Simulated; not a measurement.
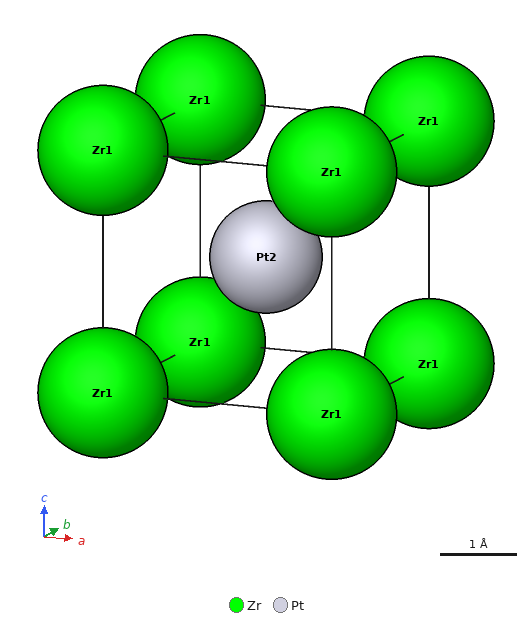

Figure 1. The structure (spheres-only view of the cell of the calculation, seen slightly off an axis; atoms are numbered from 1 in the order of the input). An atom can appear more than once, as a periodic image.

**ZrPt: single-point calculation**

- system: ZrPt (Pm-3m, 2 atoms in the cell)
- method: DFT PBE, spin-orbit coupling, plane waves, PAW

It belongs to a series of runs on one base structure; here: states of the whole zone by energy, transport at constant relaxation time. Figures and captions count atoms from 1; the log counts them from 0 in places.

**Input**
```yaml
crystal:
  lattice:
    - [3.3099972314, 0.0, 0.0]
    - [0.0, 3.3099972314, 0.0]
    - [0.0, 0.0, 3.3099972314]
  atoms:
    - { symbol: Zr, position: [0.0, 0.0, 0.0] }
    - { symbol: Pt, position: [0.5, 0.5, 0.5] }
basis:
  ecutwfc: 420
  ecutrho_ratio: 4
kpoints:
  mp_grid: { grid: [8, 8, 8] }
hamiltonian:
  xc: pbe
scf:
  occupations: { method: gaussian, width: 0.05 }
output:
  forces: true
  stress: true
  eigenvalues: true
  populations: true
  states_by_energy: { minimum_broadening: 0.05 }
magnetization:
  noncollinear: true
  spin_orbit: true
```

Command:
```bash
dft run input.yaml --threads 4 --pin off --max-ram 9216MiB --backend cpu --events-out ev --progress --plain --runs-dir out
```

**Output**
```
Engine: dft, x86_64-unknown-linux-gnu
Pseudopotentials: kind: paw_fr
Pseudopotential: Zr, paw_fr, valence charge 12, recommended cutoff 420 eV (normal), Zr.paw#standard-fr
Pseudopotential: Pt, paw_fr, valence charge 18, recommended cutoff 420 eV (normal), Pt.paw#standard-fr
Functional definition: PBE
  parameter kappa = 0.804
  parameter beta = 0.06672455060314922
  exchange = pbe_x(kappa = kappa, mu = beta*pi^2/3)
  correlation = pbe_c(beta = beta)
non-collinear run that drives no moment, with spin-orbit: no starting moment large enough to seed its density (crystal.atoms[].spin), no starting occupations that ask for one, no magnetisation constraint and no magnetic field, so the semilocal B_xc is pinned to zero
Crystal: 2 atoms, lattice volume = 36.265 Å³
Basis set: ecut = 420 eV, 739 PW (Γ), exchange–correlation on 48×48×48 points (8 copies of the dense FFT grid, shifted against one another)
Bands: 38, of which v1, the nominal top of the filled ones, is band 30 counted from 1 (29 counted from 0)
Symmetry: 48 space group operations + 48 with time reversal
Magnetic group: BNS 221.93 (UNI 1595), of the structure as read, at distance tolerance 3.3e-5 Å
k-points: 35 of 512
Projection manifold: j_resolved (fully-relativistic pseudo-atomic orbitals)
Non-local potential: Zr, projectors of the file, l = 0: 3, l = 1: 4, l = 2: 4, l = 3: 4
Non-local potential: Pt, projectors of the file, l = 0: 3, l = 1: 4, l = 2: 4, l = 3: 2
PAW form: soft (Blöchl's): semilocal exchange-correlation on the pseudo side does not see the compensation charge
PAW one-centre angular grid: Zr, 590 points (default); XC on 64 Gauss nodes
PAW one-centre angular grid: Pt, 590 points (default); XC on 64 Gauss nodes
Initial density: superposition of atomic densities (chi_scale 0.1, normalization cell, long waves kept (reshape's long-wave potential 0.00 eV rms))
Initial wavefunctions: pseudopotential atomic-orbital guess
Functional: x = pbe(κ = 0.804, μ = 0.2195149727645171), c = pbe(β = 0.06672455060314922)
SCF iter   1: F=—  HF=-16749.745714 eV  |F-HF|=—  |Δ(HF+E_count)|=         —  Δρ=2.76e-1  dr2=5.24e1  dr2_m=0.00e0 (ungated)  ethr=3.10e-3  |M|=0.00e0 ∫|m|=0.00e0 μB  |m|>n=0.0e0 m-floor=0.0e0 τ_xc=0.0e0  β_m=0.30  ⟨swp⟩=6.3  Hψ=2873  notcnv=0
preconditioner: auto → none  [metal: Δε(μ)=0.045 eV  Ē_g=4.818 eV  σ=0.050 eV  W_gap=0.43  n_scr=6 (ndim 8)  ℏωp=23.1 eV  f_vac=0.000  D(μ)=4.02/eV (n_scr^D=56)  sad-step TF]
SCF iter   2: F=—  HF=-16744.115492 eV  |F-HF|=—  |Δ(HF+E_count)|=    5.63e0  Δρ=4.21e-2  dr2=7.37e-1  dr2_m=0.00e0 (ungated)  ethr=3.10e-3  |M|=0.00e0 ∫|m|=0.00e0 μB  |m|>n=0.0e0 m-floor=0.0e0 τ_xc=0.0e0  β_m=0.32  ⟨swp⟩=3.0  Hψ=1455  notcnv=0  defer=104
SCF iter   3: F=—  HF=-16744.046556 eV  |F-HF|=—  |Δ(HF+E_count)|=   6.89e-2  Δρ=1.87e-2  dr2=5.88e-2  dr2_m=0.00e0 (ungated)  ethr=2.46e-3  |M|=0.00e0 ∫|m|=0.00e0 μB  |m|>n=0.0e0 m-floor=0.0e0 τ_xc=0.0e0  β_m=0.49  ⟨swp⟩=2.5  Hψ=1015  notcnv=0  defer=100
SCF iter   4: F=—  HF=-16744.121704 eV  |F-HF|=—  |Δ(HF+E_count)|=   7.51e-2  Δρ=1.17e-2  dr2=8.39e-2  dr2_m=0.00e0 (ungated)  ethr=1.96e-4  |M|=0.00e0 ∫|m|=0.00e0 μB  |m|>n=0.0e0 m-floor=0.0e0 τ_xc=0.0e0  β_m=0.50  ⟨swp⟩=2.1  Hψ=1113  notcnv=0  defer=98
SCF iter   5: F=—  HF=-16744.119375 eV  |F-HF|=—  |Δ(HF+E_count)|=   2.33e-3  Δρ=4.85e-3  dr2=1.92e-2  dr2_m=0.00e0 (ungated)  ethr=1.96e-4  |M|=0.00e0 ∫|m|=0.00e0 μB  |m|>n=0.0e0 m-floor=0.0e0 τ_xc=0.0e0  β_m=0.75  ⟨swp⟩=2.1  Hψ=858  notcnv=0  defer=100
SCF iter   6: F=—  HF=-16744.116004 eV  |F-HF|=—  |Δ(HF+E_count)|=   3.37e-3  Δρ=9.16e-4  dr2=5.98e-4  dr2_m=0.00e0 (ungated)  ethr=6.41e-5  |M|=0.00e0 ∫|m|=0.00e0 μB  |m|>n=0.0e0 m-floor=0.0e0 τ_xc=0.0e0  β_m=0.88  ⟨swp⟩=1.9  Hψ=824  notcnv=0  defer=100
SCF iter   7: F=—  HF=-16744.115889 eV  |F-HF|=—  |Δ(HF+E_count)|=   1.16e-4  Δρ=2.21e-4  dr2=3.54e-5  dr2_m=0.00e0 (ungated)  ethr=1.99e-6  |M|=0.00e0 ∫|m|=0.00e0 μB  |m|>n=0.0e0 m-floor=0.0e0 τ_xc=0.0e0  β_m=0.94  ⟨swp⟩=1.9  Hψ=763  notcnv=0  defer=100
SCF iter   8: F=—  HF=-16744.115880 eV  |F-HF|=—  |Δ(HF+E_count)|=   8.60e-6  Δρ=6.09e-5  dr2=2.79e-6  dr2_m=0.00e0 (ungated)  ethr=1.18e-7  |M|=0.00e0 ∫|m|=0.00e0 μB  |m|>n=0.0e0 m-floor=0.0e0 τ_xc=0.0e0  β_m=0.88  ⟨swp⟩=2.0  Hψ=744  notcnv=0  defer=100
SCF iter   9: F=—  HF=-16744.115880 eV  |F-HF|=—  |Δ(HF+E_count)|=   4.63e-7  Δρ=1.73e-5  dr2=2.27e-7  dr2_m=0.00e0 (ungated)  ethr=9.29e-9  |M|=0.00e0 ∫|m|=0.00e0 μB  |m|>n=0.0e0 m-floor=0.0e0 τ_xc=0.0e0  β_m=0.94  ⟨swp⟩=2.0  Hψ=742  notcnv=0  defer=100
SCF iter  10: F=-16744.115880 eV  HF=-16744.115880 eV  |F-HF|=7.28e-12  |Δ(HF+E_count)|=   4.18e-8  Δρ=3.70e-7  dr2=1.04e-11  dr2_m=0.00e0 (ungated)  ethr=3.33e-10  |M|=0.00e0 ∫|m|=0.00e0 μB  |m|>n=0.0e0 m-floor=0.0e0 τ_xc=0.0e0  ⟨swp⟩=9.0  Hψ=2520  notcnv=0
SCF 1 converged in 10 iterations: F = -16744.115880 eV  dr2 = 1.04e-11
  greatest PAW one-centre occupation: 1.000 electrons in one spin orbital (limit 2), on the Pt atom at site 1 (counted from 0), in its partial waves of l = 0
```

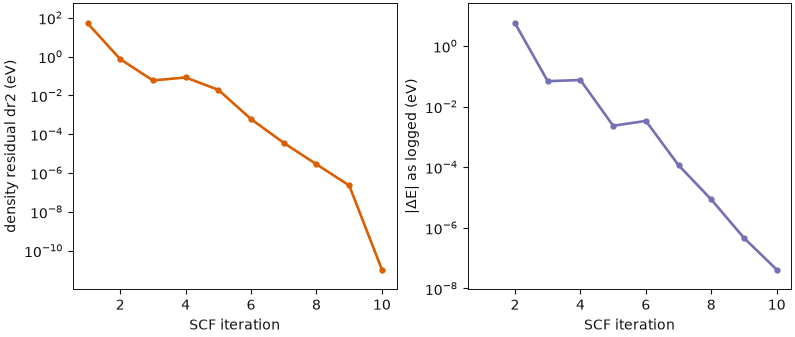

Figure 2. Convergence of the self-consistent field: density residual dr2 and size of the energy change against the SCF iteration. The residual falls almost steadily, with no more than small rises.

```
NSCF: frozen V_eff on 8 k-points
SCF converged after 10 iterations
Magnetization: |M| = 0.0000 μB,  M = (+0.0000, +0.0000, +0.0000) μB
Absolute magnetization: 0.0000 μB (∫|m|)
  site 0: m = (+0.0000, +0.0000, +0.0000) μB, |m| = 0.0000 μB  (R = 1.18 Å)
  site 1: m = (+0.0000, +0.0000, +0.0000) μB, |m| = 0.0000 μB  (R = 1.18 Å)
Free energy (F): -16744.115880 eV
Harris-Foulkes:  -16744.115880 eV  (|F-HF|=7.28e-12)
Internal energy: -16744.113191 eV  (E = F + TS)
E sigma→0 (E₀):  -16744.114535 eV
Entropy (-TS):   -0.002688 eV (-1.344 meV/atom)
Fermi energy:    19.187283 eV
--- Per-component energies (eV) ---
  E_band       = -258.079433
  E_kinetic    = 973.750541
  E_local      = -2326.116154  (includes V_loc(G=0)·N_el)
  E_nonlocal   = 266.025605
  E_hartree    = 845.129915
  E_xc         = -425.813563
  E_vxc        = -496.911644  (∫ρ·V_xc dr)
  E_paw        = -12435.212822  (= ΣΔE_a)
  E_vpaw       = -365.087824  (= ΣTr[D̂ρ^β])
  E_aug_tail   = 0.000183  (compensation charges beyond the density's cutoff)
  E_ewald      = -3641.876896
  E_smearing   = -0.002688  (= −TS)
  E_closure    = 0.000000  (closes the sum)
  Σ components = -16744.115880   (vs F -16744.115880, Δ=0.00e0)
--- Forces (eV/Å), atoms counted from 1 ---
  atom   1  Zr    -0.00000000     0.00000000    -0.00000000
  atom   2  Pt    -0.00000000    -0.00000000     0.00000000
  max |Σ_I F_I| component: 2.18e-29 eV/Å
--- Stress (GPa, compression-positive) ---
        7.263601      -0.000000       0.000000
        0.000000       7.263601       0.000000
        0.000000       0.000000       7.263601
  P = ⅓ Tr σ = 7.2636 GPa (72.636 kbar)
--- Band table (eV; the first three rows and the last of 35) ---
  k-point 0: bands = ["-79.3685", "-79.3685", "-44.7102", "-44.7102", "-30.0796", "-30.0796", "-29.7386", "-29.7386", "-29.7386", "-29.7386", "-9.1598", "-9.1598", "-7.3733", "-7.3733", "-7.3733", "-7.3733", "10.9528", "10.9528", "13.4102", "13.4102", "13.4102", "13.4102", "15.7836", "15.7836", "15.7836", "15.7836", "16.4868", "16.4868", "20.1646", "20.1646", "20.1646", "20.1646", "23.1862", "23.1862", "23.1862", "23.1862", "23.4547", "23.4547"]
  k-point 1: bands = ["-79.3684", "-79.3684", "-44.7108", "-44.7108", "-30.0881", "-30.0881", "-29.7379", "-29.7379", "-29.7288", "-29.7288", "-9.1768", "-9.1768", "-7.4191", "-7.4191", "-7.3706", "-7.3706", "11.2624", "11.2624", "13.5256", "13.5256", "13.6119", "13.6119", "15.7609", "15.7609", "15.8186", "15.8186", "16.4922", "16.4922", "19.8767", "19.8767", "20.2467", "20.2467", "22.1473", "22.1473", "22.4703", "22.4703", "23.1272", "23.1272"]
  k-point 2: bands = ["-79.3682", "-79.3682", "-44.7121", "-44.7121", "-30.1072", "-30.1072", "-29.7363", "-29.7363", "-29.7065", "-29.7065", "-9.2217", "-9.2217", "-7.5224", "-7.5224", "-7.3639", "-7.3639", "12.1170", "12.1170", "13.8379", "13.8379", "14.1143", "14.1143", "15.7233", "15.7233", "15.8967", "15.8967", "16.5464", "16.5464", "19.1589", "19.1589", "20.0908", "20.0908", "20.8786", "20.8786", "21.1821", "21.1821", "22.7174", "22.7174"]
  k-point 34: bands = ["-79.3664", "-79.3664", "-44.7210", "-44.7210", "-29.9820", "-29.9820", "-29.7752", "-29.7752", "-29.7752", "-29.7752", "-9.4427", "-9.4427", "-7.7243", "-7.7243", "-7.7243", "-7.7243", "14.6574", "14.6574", "14.6574", "14.6574", "15.3271", "15.3271", "16.2034", "16.2034", "16.9451", "16.9451", "16.9451", "16.9451", "17.5851", "17.5851", "17.5851", "17.5851", "21.3864", "21.3864", "23.8136", "23.8136", "23.8136", "23.8136"]
--- Löwdin populations: 2 sites ---
  site symbol       q [e]
     0     Zr     11.9117
     1     Pt     17.8518
  spilling = 0.007886 (of n_electrons = 30.000000)
```

**File populations.tsv**
```
# site	symbol	l	j	q
# orbitals = lowdin
# n_electrons = 30.000000
# spilling = 0.007886
0	Zr	0_4S	0.5	1.957225
0	Zr	0_5S	0.5	0.857953
0	Zr	1_4P	0.5	1.997038
0	Zr	1_4P	1.5	3.992042
0	Zr	2_4D	1.5	1.223514
0	Zr	2_4D	2.5	1.883901
1	Pt	0_5S	0.5	1.964791
1	Pt	0_6S	0.5	1.028797
1	Pt	1_5P	0.5	1.996968
1	Pt	1_5P	1.5	3.988698
1	Pt	2_5D	1.5	3.692490
1	Pt	2_5D	2.5	5.180008
```

**Results in brief**

```csv
quantity,value
outcome,converged
space group (tolerance 0.01 Å),Pm-3m (221)
electrons treated,30
free energy,−16744.1159 eV
Fermi energy,19.187 eV
gap on the k-point mesh,none (metallic)
net moment of the cell,0.00 μB
integrated absolute moment,0.00 μB
pressure,7.26 GPa
largest force (length of the vector),under 0.001 eV/Å
hardware,"4 threads of AMD EPYC (Zen 3), 32 GiB of memory available, shared host"
wall time,2 min (CPU time 8 min)
peak memory,0.97 GiB
```

**Notes**

The cell is under a pressure of 7.3 GPa at this level, so it is not at its equilibrium volume.
